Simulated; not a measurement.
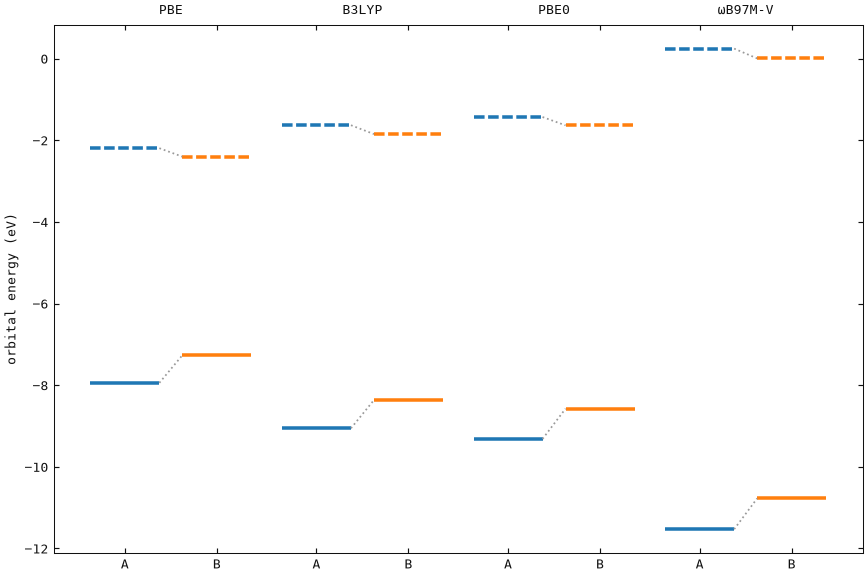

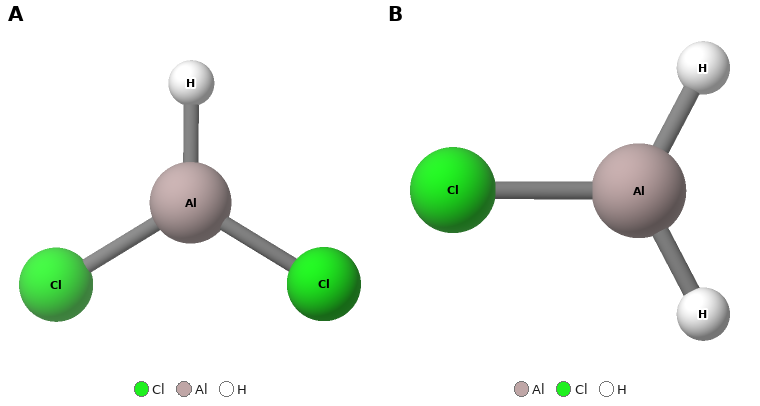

One change: A, AlHCl₂ (SMILES [Cl][AlH][Cl]), becomes B, AlH₂Cl (SMILES [AlH2][Cl]). Cl on Al is replaced by H. HOMO (solid) and LUMO (dashed) computed in def2-TZVPP at PBE0-D4/def2-TZVP geometries, both minima by their frequencies, gas phase. Empty levels above zero depend strongly on the basis.

> What does the change do to HOMO and LUMO?

PBE: the HOMO rises by 0.68 eV, the LUMO falls by 0.21 eV, and the separation goes from 5.75 to 4.86 eV. B3LYP: the HOMO rises by 0.69 eV, the LUMO falls by 0.22 eV, and the separation goes from 7.42 to 6.52 eV. PBE0: the HOMO rises by 0.74 eV, the LUMO falls by 0.20 eV, and the separation goes from 7.89 to 6.94 eV. ωB97M-V: the HOMO rises by 0.75 eV, the LUMO falls by 0.24 eV, and the separation goes from 11.77 to 10.78 eV.

> Do the functionals agree on the effect?

They agree on the direction for both levels; the HOMO shift lies between 0.68 and 0.75 eV and the LUMO shift between −0.24 and −0.20 eV, while the separations themselves differ by up to 6.0 eV between functionals.
